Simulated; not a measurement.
## GaN: single-point calculation

GaN (P6/mmm, 2 atoms in the cell), set up with DFT, PBE, plane waves, PAW.

The structure was made by a generator, so it may or may not be a known phase.

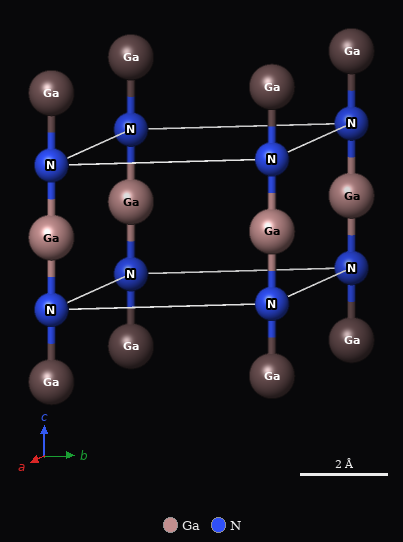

*The structure as given in the input (ball-and-stick view of the cell of the calculation, seen slightly off an axis; neighbours outside the cell are drawn fainter).*

### The input
```yaml
crystal:
  lattice:
    - [5.1640752896, 0.0, 0.0]
    - [-2.5820376448, 4.4722203879, 0.0]
    - [0.0, 0.0, 3.3900859495]
  atoms:
    - { symbol: Ga, position: [0.0, 0.0, 0.5] }
    - { symbol: "N", position: [0.0, 0.0, 0.0] }
basis:
  ecutwfc: 420
kpoints:
  mp_grid: { grid: [6, 6, 8] }
hamiltonian:
  xc: pbe
scf:
  max_iter: 80
output:
  forces: true
  eigenvalues: true
  stress: true
```

Launch command:
```bash
dft run input.yaml --threads 1 --pin off --max-ram 2560MiB --backend cpu --events-out ev --progress --plain --runs-dir out
```

### Log
```
Error: YAML parse error: `scf.occupations.method` is required: fixed only where the cell keeps a band gap throughout the run, explicit beside scf.occupations.values (under evaluate: without them), else a smearing such as fermi_dirac (scf.occupations.width is optional; its entry in the input reference gives the default)
```

### Outcome

| quantity | value |
| --- | --- |
| outcome | refused by the program |
| space group (tolerance 0.01 Å) | P6/mmm (191) |
| hardware | 1 thread of Intel Xeon @ 2.50GHz (Skylake/Cascade Lake), 32 GiB of memory available, shared host |

A setting was made wrong on purpose: no occupation method (`scf.occupations`). The program refused the input: “YAML parse error: `scf.occupations.method` is required: fixed only where the cell keeps a band gap throughout the run, explicit beside scf.occupations.values (under evaluate: without them), else a smearing such as fermi_dirac (scf.occupations.width is optional; its entry in the input reference gives the default)”

Time and hardware: the run behind this (2 atoms in its input) lasted 0.03 s of wall time on one thread of Intel Xeon Platinum 8259CL (Skylake/Cascade Lake). The machine was shared with other jobs. The program was a development build.
